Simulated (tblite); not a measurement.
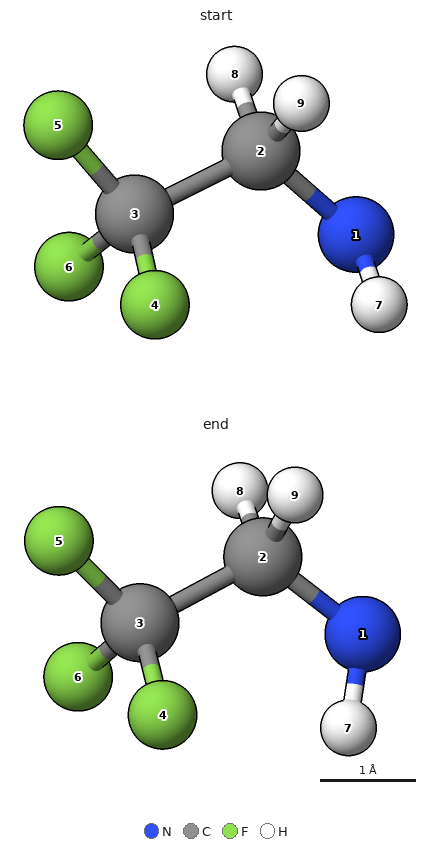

The structure of C2H3F3N (multiplicity 2) before (top) and after (bottom) a relaxation, at one scale.

Style: ball-and-stick. Shown at a tilt.

These are results of GFN2-xTB geometry optimisation, gas phase in tblite 0.8.0, not measurements. 

Question: Summarise the run.

Answer: After 42 geometry steps the energy has fallen by 22.9 kJ/mol. The atom that moves furthest after the best rigid fit is H7 (0.41 Å). By element the largest moves are H 0.41 Å, N 0.29 Å, F 0.10 Å, C 0.06 Å. Near-neighbour distances that change, for instance: N1–C2 1.473 → 1.386 Å, C3–F4 1.363 → 1.340 Å, C2–H9 1.085 → 1.107 Å, C2–C3 1.555 → 1.536 Å. Bond angles that change, for instance: C2–N1–H7 108.0° → 113.8°, C3–C2–H8 106.4° → 108.8°, C2–C3–F5 109.6° → 111.8°. Among other motions, groups turn about N1–C2 by about 50°.

Cost: the GFN2-xTB geometry optimisation behind this (9 atoms in its input) took 0.38 s of wall time on one thread of AMD EPYC, with a peak memory of 0.18 GiB. The host was shared with other jobs.
